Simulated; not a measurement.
# Breaking a chain at one bond: linear S chain

Runs of a linear S chain, by PBE; each point is a run of its own. Both spins are treated alike. The vertical scale is logarithmic.

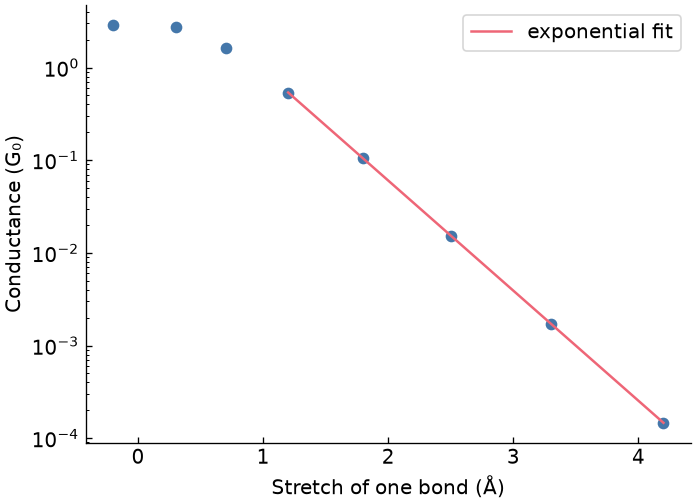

With the bond near its usual length the chain conducts 2.88 G₀; stretched by 4.2 Å it has 0.00015 G₀ left. Beyond 0.9 Å of stretch the conductance falls by a factor e for every 0.37 Å, which is a decay of β = 2.74 per Å.

Values given without a source come from calculations.

Measured cost of this study's runs, whether or not they are used above (SCF, transmission and DOS, PBE, S, 15 atoms, k-mesh 1×1×4, cutoff 420 eV): 8 runs, 31 to 45 s each, on 4 threads of Intel Xeon Platinum 8488C (Sapphire Rapids), shared host.
